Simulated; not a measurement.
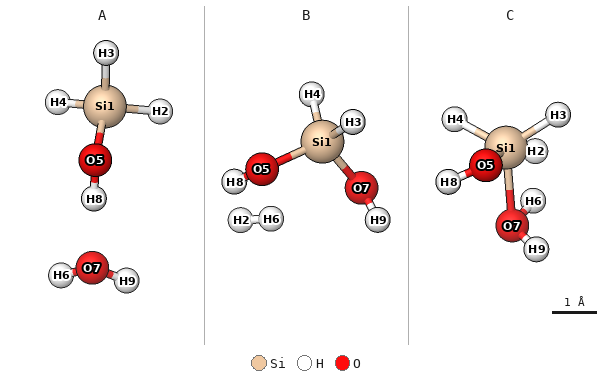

Three geometries of SiH₆O₂: a saddle point and the two minima that it joins, in shuffled order. Style: ball-and-stick. Shown from a free direction. Sticks join atoms that are closer than about 1.2 times the sum of their covalent radii (a little more with hydrogen).

Stationary points at PBE0-D4/def2-TZVP, single-point energies with wB97M-V, r2SCAN-D4, r2SCAN0-D4, PBE-QIDH (def2-TZVPP where no basis is named). The energies are electronic, without zero-point or thermal terms, and both ends are the minima reached downhill from the saddle, with any fragments still in contact.

**Identify the saddle point and describe the reaction.**

Frame C is the saddle point. Counted by bonded pieces, A holds H₂O + SiH₄O and B holds H₂ + SiH₄O₂. From A over the saddle to B, bonds form: Si1–O7 (3.76 → 1.89 → 1.64 Å), H2–H6 (4.45 → 1.18 → 0.75 Å). Bonds break: Si1–H2 (1.49 → 1.73 → 3.81 Å), H6–O7 (0.96 → 1.10 → 2.77 Å). The saddle has one imaginary mode, 1071i cm⁻¹. With wB97M-V the barrier is 38.3 kcal/mol from A and 55.0 kcal/mol from B, and B lies 16.8 kcal/mol below A.

```
     level  barrier from A (kcal/mol)  barrier from B (kcal/mol)  B less A (kcal/mol)
   wB97M-V                       38.3                       55.0                −16.8
 r2SCAN-D4                       35.5                       52.7                −17.2
r2SCAN0-D4                       37.8                       54.5                −16.8
  PBE-QIDH                       39.4                       55.3                −15.9
```

Run times: 15 timed runs behind this (inputs of 9 atoms) needed 2.5 to 85 s of wall time each (median 4.3 s), on 2 threads (processor not recorded). Among them: r2SCAN-D4/def2-TZVPP (3 runs), 2.5 to 3.8 s each; r2SCAN0-D4/def2-TZVPP (3 runs), 3.5 to 3.9 s each; wB97M-V/def2-TZVPP (3 runs), 6 to 7 s each; PBE0-D4/def2-TZVP vibrational analysis (3 runs), 67 to 85 s each. The times give a sense of scale, and aren't a controlled comparison. The program was a development build.
